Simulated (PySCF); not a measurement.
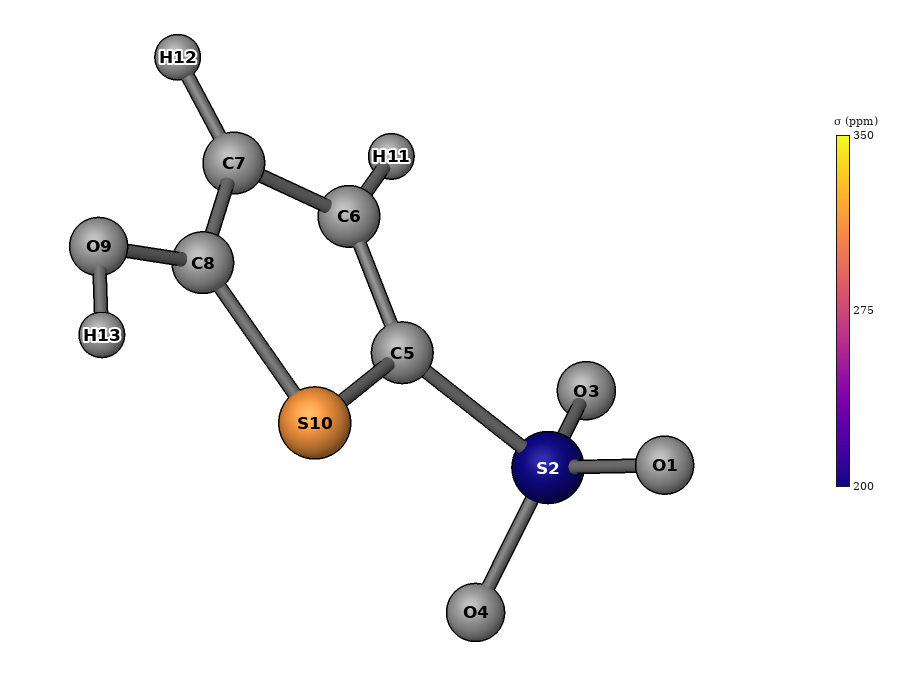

Atoms are coloured by their isotropic NMR shieldings (S only, the others grey). State: charge −1, singlet. Geometry: an end point of a reaction path computed with GFN2-xTB. Level of theory: GIAO PBE0/pcSseg-1 NMR shielding, non-relativistic, gas phase (PySCF 2.14.0).

Give the isotropic NMR shieldings of the S atoms atom by atom.

| atom | σ (ppm) |
| --- | --- |
| S2 | 200.0 |
| S10 | 313.5 |

Cost: the PBE0/pcSseg-1 NMR shielding run behind this (13 atoms in its input) took 24 s of wall time on one thread of Arm Neoverse V2, with a peak memory of 0.88 GiB. The host was shared with other jobs, which can slow a run.
